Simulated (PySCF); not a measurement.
**C₃H₈O₂Si₃: density, localisation and related maps**

```xyz
16

C    -1.0772    2.4005    0.1183
C    -1.2415    1.2448   -0.1591
C    -1.3715   -0.1453   -0.4573
Si   -1.5352   -1.3850    1.0172
O    -0.1740   -2.1482    0.4548
Si    0.2515   -1.1318   -0.7889
O     1.5935   -0.3209   -0.4479
Si    2.3608    0.6656    0.5987
H    -0.9735    3.4182    0.3483
H    -2.1353   -0.2839   -1.2237
H    -1.2849   -0.8383    2.3414
H    -2.6412   -2.3243    0.9108
H     0.4885   -1.8822   -2.0007
H     3.6010   -0.0464    0.9062
H     2.5776    1.8956   -0.1583
H     1.5538    0.8906    1.7959
```

Geometry: GFN2-xTB.

Theory: PySCF 2.14.0, CAM-B3LYP/def2-SVPD, SCF density, gas phase.

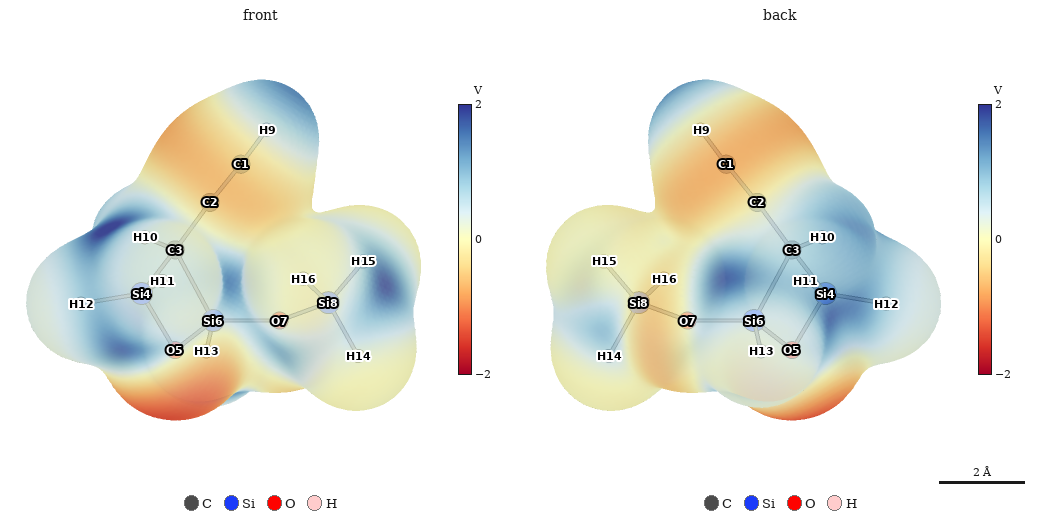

Figure 1. The electrostatic potential painted on the density surface at 0.002 e/bohr³, seen from the front and from behind; red is negative and blue positive.

### Which sites attract a positive test charge, and which a negative one?

A positive charge is drawn to the negative regions and a negative charge to the positive ones. The most negative region (about −1.4 V, or −32 kcal/mol for a unit charge) lies over O5, the most positive (about +1.9 V, or +44 kcal/mol for a unit charge) over Si4 and Si8. O5 is a likely acceptor of a hydrogen bond.

### How polar is the molecule by this calculation?

Its dipole moment is 1.04 D.

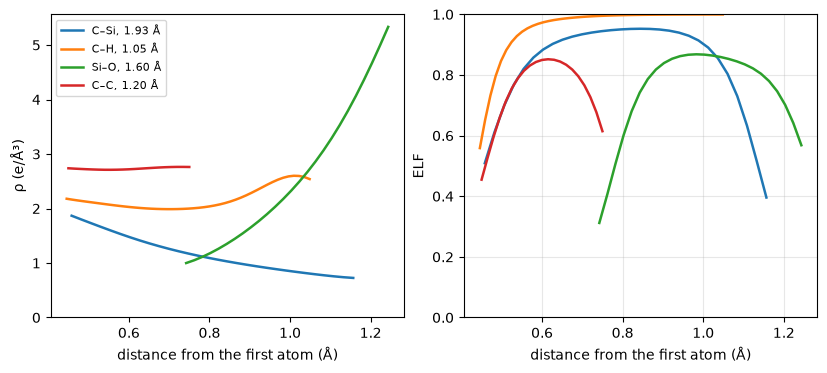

Figure 2. Electron density and electron localisation function along straight lines between neighbouring atoms. The curves leave out the atomic cores.

### What kind of bonding do the profiles show?

C–Si (1.93 Å): ρ at the midpoint is about 0.89 e/Å³; the ELF peaks at about 0.95 between the atoms; a shared electron pair.
C–H (1.05 Å): the density is about 2.1 e/Å³ at the midpoint; the ELF climbs to about 1 towards the hydrogen, as it does in any bond to H: a covalent bond by its length.
Si–O (1.60 Å): the density is about 1.2 e/Å³ at the midpoint; the ELF peaks at about 0.85 between the atoms; a polar covalent bond.
C–C (1.20 Å): ρ at the midpoint is about 2.7 e/Å³; the ELF peaks at about 0.85 between the atoms: a short, multiple covalent bond.

The TDDFT CAM-B3LYP/def2-SVPD run behind this (16 atoms in its input) took 66 s (wall time) on one thread of Arm Neoverse V2, with a peak memory of 1.2 GiB. The host was shared with other jobs, which can slow a run.
